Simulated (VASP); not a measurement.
**Geometry relaxation of Si₂H₃Cl₃**

Si₂H₃Cl₃ (8 atoms in the cell), computed with Kohn-Sham DFT of a periodic cell, BEEF-vdW, VASP PAW PBE potentials, recommended (VASP 6.6.1).

The run did not end well.

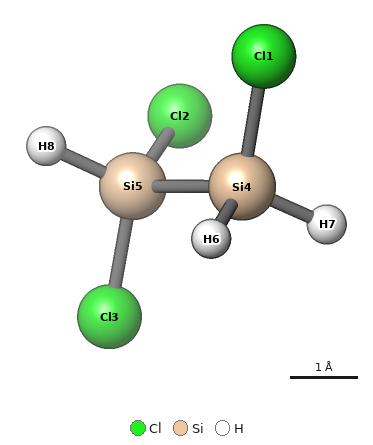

The structure as given in the input (ball-and-stick view of the molecule without its box, seen at a tilt; atoms are numbered from 1 in the order of the input). Bond lengths as drawn: Cl–Si 2.05 to 2.06 Å, H–Si 1.48 Å and Si–Si 2.34 Å.

**INCAR**
```
SYSTEM = Si2H3Cl3
ALGO = Normal
EDIFF = 1E-6
EDIFFG = -0.01
ENCUT = 520
GGA = BF
IBRION = 2
ISIF = 2
ISMEAR = 0
LASPH = .TRUE.
LCHARG = .FALSE.
LREAL = .FALSE.
LUSE_VDW = .TRUE.
LWAVE = .FALSE.
NELM = 60
NSW = 40
PREC = Accurate
SIGMA = 0.01
ZAB_VDW = -1.8867
```

**KPOINTS**
```
k-points
0
G
  1 1 1
  0 0 0
```

**POSCAR**
```
Si2H3Cl3
1.0
   12.0000000000      0.0000000000      0.0000000000
    0.0000000000     13.0000000000      0.0000000000
    0.0000000000      0.0000000000     15.0000000000
Cl Si H
3 2 3
Direct
    0.4671708300      0.5188961500      0.6753800000
    0.3834708300      0.3574423100      0.4448733300
    0.5601208300      0.5061269200      0.3291533300
    0.4975375000      0.5798500000      0.5512266700
    0.5257791700      0.4438346200      0.4518000000
    0.5982375000      0.6457884600      0.5564133300
    0.3998291700      0.6415730800      0.5230400000
    0.6186958300      0.3742500000      0.4756466700
```

Run on 1 thread of Intel Xeon (Sapphire Rapids), 128 GiB of memory available, shared host.

Launch command:
```bash
cat potpaw_PBE.64/Cl/POTCAR potpaw_PBE.64/Si/POTCAR potpaw_PBE.64/H/POTCAR > POTCAR
mpirun -np 1 vasp_gam > vasp.out
```

**OSZICAR**
```
N       E                     dE             d eps       ncg     rms          rms(c)
DAV:   1     0.243421312729E+03    0.24342E+03   -0.85351E+03    58   0.914E+02
DAV:   2     0.585526262585E+02   -0.18487E+03   -0.18007E+03    76   0.143E+02
DAV:   3    -0.176529879985E+02   -0.76206E+02   -0.75857E+02    60   0.886E+01
DAV:   4    -0.253533704271E+02   -0.77004E+01   -0.76833E+01    47   0.331E+01
DAV:   5    -0.254747234053E+02   -0.12135E+00   -0.12123E+00    60   0.500E+00    0.135E+01
DAV:   6    -0.243704628845E+02    0.11043E+01   -0.12975E+00    52   0.629E+00    0.844E+00
DAV:   7    -0.239764648663E+02    0.39400E+00   -0.19918E+00    52   0.822E+00    0.206E+00
DAV:   8    -0.239735229987E+02    0.29419E-02   -0.22334E-01    52   0.292E+00    0.878E-01
DAV:   9    -0.239736310168E+02   -0.10802E-03   -0.13600E-02    52   0.789E-01    0.423E-01
DAV:  10    -0.239743252302E+02   -0.69421E-03   -0.70017E-03    60   0.626E-01    0.112E-01
DAV:  11    -0.239752051417E+02   -0.87991E-03   -0.15958E-03    52   0.270E-01    0.145E-01
DAV:  12    -0.239755785853E+02   -0.37344E-03   -0.20373E-04    60   0.944E-02    0.658E-02
DAV:  13    -0.239776507420E+02   -0.20722E-02   -0.79622E-04    42   0.174E-01    0.435E-02
DAV:  14    -0.239787883709E+02   -0.11376E-02   -0.24821E-04    52   0.821E-02    0.314E-02
DAV:  15    -0.239801004851E+02   -0.13121E-02   -0.37262E-04    47   0.103E-01    0.182E-02
DAV:  16    -0.239808585761E+02   -0.75809E-03   -0.10637E-04    47   0.547E-02    0.147E-02
DAV:  17    -0.239810793386E+02   -0.22076E-03   -0.13605E-05    47   0.226E-02    0.740E-03
DAV:  18    -0.239815505177E+02   -0.47118E-03   -0.44319E-05    47   0.307E-02    0.399E-03
DAV:  19    -0.239816773203E+02   -0.12680E-03   -0.58045E-06    60   0.113E-02    0.380E-03
DAV:  20    -0.239818021494E+02   -0.12483E-03   -0.54882E-06    42   0.123E-02    0.340E-03
DAV:  21    -0.239819031367E+02   -0.10099E-03   -0.68774E-06    47   0.107E-02    0.387E-03
DAV:  22    -0.239819178733E+02   -0.14737E-04   -0.52272E-07    36   0.507E-03    0.144E-03
DAV:  23    -0.239819522261E+02   -0.34353E-04   -0.23272E-06    34   0.712E-03    0.247E-03
DAV:  24    -0.239819626405E+02   -0.10414E-04   -0.31253E-07    31   0.458E-03    0.961E-04
DAV:  25    -0.239819701032E+02   -0.74626E-05   -0.61824E-07    26   0.374E-03    0.960E-04
DAV:  26    -0.239819721811E+02   -0.20779E-05   -0.90793E-08    36   0.260E-03    0.220E-04
DAV:  27    -0.239819736712E+02   -0.14901E-05   -0.80262E-08    26   0.135E-03    0.369E-04
DAV:  28    -0.239819743746E+02   -0.70336E-06   -0.10984E-08    31   0.836E-04
   1 F= -.23981974E+02 E0= -.23981974E+02  d E =-.239820E+02
       N       E                     dE             d eps       ncg     rms          rms(c)
DAV:   1    -0.239811422515E+02    0.83142E-03   -0.82438E-01    42   0.484E+00    0.103E+00
DAV:   2    -0.239846719069E+02   -0.35297E-02   -0.43121E-02    52   0.138E+00    0.210E-01
DAV:   3    -0.239841489403E+02    0.52297E-03   -0.12049E-03    60   0.244E-01    0.133E-01
DAV:   4    -0.239838624348E+02    0.28651E-03   -0.10955E-03    52   0.190E-01    0.567E-02
DAV:   5    -0.239838812633E+02   -0.18828E-04   -0.16811E-04    52   0.814E-02    0.528E-02
DAV:   6    -0.239838939995E+02   -0.12736E-04   -0.18275E-05    52   0.297E-02    0.377E-02
DAV:   7    -0.239839403117E+02   -0.46312E-04   -0.90736E-06    42   0.199E-02    0.142E-02
```

**Parts of OUTCAR**
```
SYSTEM = Si2H3Cl3
   EDIFF = 1E-6
   EDIFFG = -0.01
   ENCUT = 520
   GGA = BF
   IBRION = 2
   ISIF = 2
   ISMEAR = 0
   LASPH = .TRUE.
   LREAL = .FALSE.
   NELM = 60
   NSW = 40
   PREC = Accurate

 ion  position               nearest neighbor table
   1  0.467  0.519  0.675-   4 2.06
   2  0.383  0.357  0.445-   5 2.05
   3  0.560  0.506  0.329-   5 2.05
   4  0.498  0.580  0.551-   7 1.48   6 1.48   1 2.06   5 2.34
   5  0.526  0.444  0.452-   8 1.48   2 2.05   3 2.05   4 2.34
   6  0.598  0.646  0.556-   4 1.48
   7  0.400  0.642  0.523-   4 1.48
   8  0.619  0.374  0.476-   5 1.48

  LATTYP: Found a simple orthorhombic cell.
 ALAT       =    12.0000000000
 B/A-ratio  =     1.0833333333
 C/A-ratio  =     1.2500000000

  Lattice vectors:

 A1 = (  12.0000000000,   0.0000000000,   0.0000000000)
 A2 = (   0.0000000000,  13.0000000000,   0.0000000000)
 A3 = (   0.0000000000,   0.0000000000,  15.0000000000)

Analysis of symmetry for initial positions (statically):
=====================================================================
 Subroutine PRICEL returns:
 Original cell was already a primitive cell.

 Routine SETGRP: Setting up the symmetry group for a
 simple orthorhombic supercell.

 Subroutine GETGRP returns: Found  1 space group operations
 (whereof  1 operations were pure point group operations)
 out of a pool of  8 trial point group operations.

The static configuration has the point symmetry C_1 .

Analysis of symmetry for dynamics (positions and initial velocities):
=====================================================================
 Subroutine PRICEL returns:
 Original cell was already a primitive cell.

 Routine SETGRP: Setting up the symmetry group for a
 simple orthorhombic supercell.

 Subroutine GETGRP returns: Found  1 space group operations
 (whereof  1 operations were pure point group operations)
 out of a pool of  8 trial point group operations.

The dynamic configuration has the point symmetry C_1 .

 Subroutine INISYM returns: Found  1 space group operations
 (whereof  1 operations are pure point group operations),
 and found     1 'primitive' translations

----------------------------------------------------------------------------------------

                                     Primitive cell

  volume of cell :    2340.0000

  direct lattice vectors                    reciprocal lattice vectors
    12.000000000  0.000000000  0.000000000     0.083333333  0.000000000  0.000000000
     0.000000000 13.000000000  0.000000000     0.000000000  0.076923077  0.000000000
     0.000000000  0.000000000 15.000000000     0.000000000  0.000000000  0.066666667

  length of vectors
    12.000000000 13.000000000 15.000000000     0.083333333  0.076923077  0.066666667

  position of ions in fractional coordinates (direct lattice)
     0.467170830  0.518896150  0.675380000
     0.383470830  0.357442310  0.444873330
     0.560120830  0.506126920  0.329153330
     0.497537500  0.579850000  0.551226670
     0.525779170  0.443834620  0.451800000
     0.598237500  0.645788460  0.556413330
     0.399829170  0.641573080  0.523040000
     0.618695830  0.374250000  0.475646670

  ion indices of the primitive-cell ions
   primitive index   ion index
                 1           1
                 2           2
                 3           3
                 4           4
                 5           5
                 6           6
                 7           7
                 8           8

----------------------------------------------------------------------------------------

 KPOINTS: k-points

Automatic generation of k-mesh.
 Grid dimensions read from file:
 generate k-points for:    1    1    1

 Generating k-lattice:

  Cartesian coordinates                     Fractional coordinates (reciprocal lattice)
     0.083333333  0.000000000  0.000000000     1.000000000  0.000000000  0.000000000
     0.000000000  0.076923077  0.000000000     0.000000000  1.000000000  0.000000000
     0.000000000  0.000000000  0.066666667     0.000000000  0.000000000  1.000000000

  Length of vectors
     0.083333333  0.076923077  0.066666667

  Shift w.r.t. Gamma in fractional coordinates (k-lattice)
     0.000000000  0.000000000  0.000000000

 Subroutine IBZKPT returns following result:
 ===========================================

 Found      1 irreducible k-points:

 Following reciprocal coordinates:
            Coordinates               Weight
  0.000000  0.000000  0.000000      1.000000
   k-points           NKPTS =      1   k-points in BZ     NKDIM =      1   number of bands    NBANDS=     21
   number of dos      NEDOS =    301   number of ions     NIONS =      8
   total plane-waves  NPLWV = 987840
   dimension x,y,z NGX =    90 NGY =   98 NGZ =  112
   dimension x,y,z NGXF=   180 NGYF=  196 NGZF=  224
   ions per type =               3   2   3
   NGX,Y,Z   is equivalent  to a cutoff of  12.47, 12.53, 12.41 a.u.
   NGXF,Y,Z  is equivalent  to a cutoff of  24.94, 25.06, 24.83 a.u.
 SYSTEM =  Si2H3Cl3
   PREC   = accura    normal or accurate (medium, high low for compatibility)
   ISTART =      0    job   : 0-new  1-cont  2-samecut
   ICHARG =      2    charge: 1-file 2-atom 10-const
   ISPIN  =      1    spin polarized calculation?
   LNONCOLLINEAR =      F non collinear calculations
   LSORBIT =      F    spin-orbit coupling
   LASPH  =      T    aspherical Exc in radial PAW
   ENCUT  =  520.0 eV  38.22 Ry    6.18 a.u.  22.31 24.17 27.89*2*pi/ulx,y,z
   NELM   =     60;   NELMIN=  2; NELMDL= -5     # of ELM steps
   EDIFF  = 0.1E-05   stopping-criterion for ELM
   LREAL  =      F    real-space projection
   EDIFFG = -.1E-01   stopping-criterion for IOM
   NSW    =     40    number of steps for IOM
   IBRION =      2    ionic relax: 0-MD 1-quasi-New 2-CG
   NFREE  =      1    steps in history (QN), initial steepest desc. (CG)
   ISIF   =      2    stress and relaxation
   ISYM   =      2    0-nonsym 1-usesym 2-fastsym
   POTIM  = 0.5000    time-step for ionic-motion
   TEBEG  =    0.0;   TEEND  =   0.0 temperature during run
   PSTRESS=    0.0 pullay stress
   NELECT =      32.0000    total number of electrons
   NUPDOWN=      -1.0000    fix difference up-down
   EMIN   =  10.00;   EMAX   =-10.00  energy-range for DOS
   EFERMI =   0.00;   METHOD = LEGACY
   ISMEAR =     0;   SIGMA  =   0.01  broadening in eV -4-tet -1-fermi 0-gaus
   EFERMI_NEDOS =   21; number of points for ismear=-14 and -15
   IALGO  =     38    algorithm
   IMIX   =      4    mixing-type and parameters
     AMIX     =   0.40;   BMIX     =  1.00
     AMIX_MAG =   1.60;   BMIX_MAG =  1.00
  volume/ion in A,a.u.               =     292.50      1973.89
  Fermi-wavevector in a.u.,A,eV,Ry     =   0.391489  0.739807  2.085278  0.153264
  Thomas-Fermi vector in A             =   1.334178
   LORBIT       =      0    0 simple, 1 ext, 2 COOP (PROOUT), +10 PAW based schemes
   GGA     = BF    functional components
   LHFCALC =     F    Hartree Fock is set to
   AEXX    =    0.0000 exact exchange contribution
   IVDW_NL    =     1    kernel type
   BPARAM     = 6.3000
   IVDW    =     0    specifies the selected vdW correction
   LEPSILON=     F    determine dielectric tensor
   LRPA    =     F    only Hartree local field effects (RPA)
 conjugate gradient relaxation of ions
 non-spin polarized calculation
 Gauss-broadening in eV      SIGMA  =   0.01
  energy-cutoff  :      520.00
  volume of cell :     2340.00
 maximum number of plane-waves:     31488
 NGX is ok and might be reduce to    90
   NGX = 45   NGY = 49   NGZ = 55

--------------------------------------- Ionic step        1  -------------------------------------------

 number of electron      31.9999998 magnetization

 Free energy of the ion-electron system (eV)
  ---------------------------------------------------
  ext. energy  EPLUGINS =         0.00000000
  ---------------------------------------------------
  free energy    TOTEN  =       -23.98197437 eV

  energy without entropy =      -23.98197437  energy(sigma->0) =      -23.98197437

 E-fermi :  -6.8745     XC(G=0):  -1.0796     alpha+bet : -0.4817

 val. band max:       -6.9610796964   @ k =   0.0000   0.0000   0.0000
 cond. band min:      -1.7737855840   @ k =   0.0000   0.0000   0.0000
 fundamental gap:      5.1872941124
 Fermi energy:        -6.8744852380

 k-point     1 :       0.0000    0.0000    0.0000
  band No.  band energies     occupation
      1     -21.3407      2.00000
      2     -20.9183      2.00000
      3     -20.7677      2.00000
      4     -14.1404      2.00000
      5     -12.7643      2.00000
      6     -10.3177      2.00000
      7     -10.1408      2.00000
      8      -9.7687      2.00000
      9      -9.5063      2.00000
     10      -9.3695      2.00000
     11      -8.4258      2.00000
     12      -8.2399      2.00000
     13      -8.1328      2.00000
     14      -7.9613      2.00000
     15      -7.8076      2.00000
     16      -6.9611      2.00000
     17      -1.7738      0.00000
     18      -1.4406      0.00000
     19      -0.7881      0.00000
     20      -0.7144      0.00000
     21      -0.3117      0.00000

------------------------ aborting loop because EDIFF is reached ----------------------------------------

  FORCE on cell =-STRESS in cart. coord.  units (eV):
  Direction    XX          YY          ZZ          XY          YZ          ZX
  --------------------------------------------------------------------------------------
  -------------------------------------------------------------------------------------
  Total        0.1137372      0.2371045      0.7279709      0.2847878     -0.1310453     -0.1821749
  in kB        0.0778749      0.1623433      0.4984352      0.1949917     -0.0897256     -0.1247336
  external PRESSURE =       0.2462178 kB  Pullay stress =       0.0000000 kB

 VOLUME and BASIS-vectors are now :
 -----------------------------------------------------------------------------
  energy-cutoff  :      520.00
  volume of cell :     2340.00
      direct lattice vectors                 reciprocal lattice vectors
    12.000000000  0.000000000  0.000000000     0.083333333  0.000000000  0.000000000
     0.000000000 13.000000000  0.000000000     0.000000000  0.076923077  0.000000000
     0.000000000  0.000000000 15.000000000     0.000000000  0.000000000  0.066666667

 POSITION                                       TOTAL-FORCE (eV/Angst)
 -----------------------------------------------------------------------------------
      5.60605      6.74565     10.13070        -0.035421     -0.063030      0.184821
      4.60165      4.64675      6.67310        -0.184757     -0.135311     -0.012388
      6.72145      6.57965      4.93730         0.049967      0.081290     -0.197419
      5.97045      7.53805      8.26840         0.033307      0.174547     -0.111082
      6.30935      5.76985      6.77700         0.172410     -0.037960      0.134311
      7.17885      8.39525      8.34620        -0.046190     -0.023202     -0.004108
      4.79795      8.34045      7.84560         0.041249     -0.019748      0.012295
      7.42435      4.86525      7.13470        -0.030565      0.023415     -0.006431
 -----------------------------------------------------------------------------------
    total drift:                               -0.000081      0.000042      0.000207

  FREE ENERGIE OF THE ION-ELECTRON SYSTEM (eV)
  ---------------------------------------------------
  free  energy   TOTEN  =       -23.9819743746 eV

  energy  without entropy=      -23.9819743746  energy(sigma->0) =      -23.98197437

Total vdW correction in eV:      6.9448583

--------------------------------------- Ionic step        2  -------------------------------------------

Total vdW correction in eV:      6.9528407

 number of electron      31.9999999 magnetization

 Free energy of the ion-electron system (eV)
  ---------------------------------------------------
  ext. energy  EPLUGINS =         0.00000000
  ---------------------------------------------------
  free energy    TOTEN  =       -23.98394031 eV

  energy without entropy =      -23.98394031  energy(sigma->0) =      -23.98394031
```

**What the run reported**

| quantity | value |
| --- | --- |
| outcome | stopped at the time limit |
| wall time | 56 min |

**What went wrong**

The run was cut off by its time limit, so the output is incomplete.
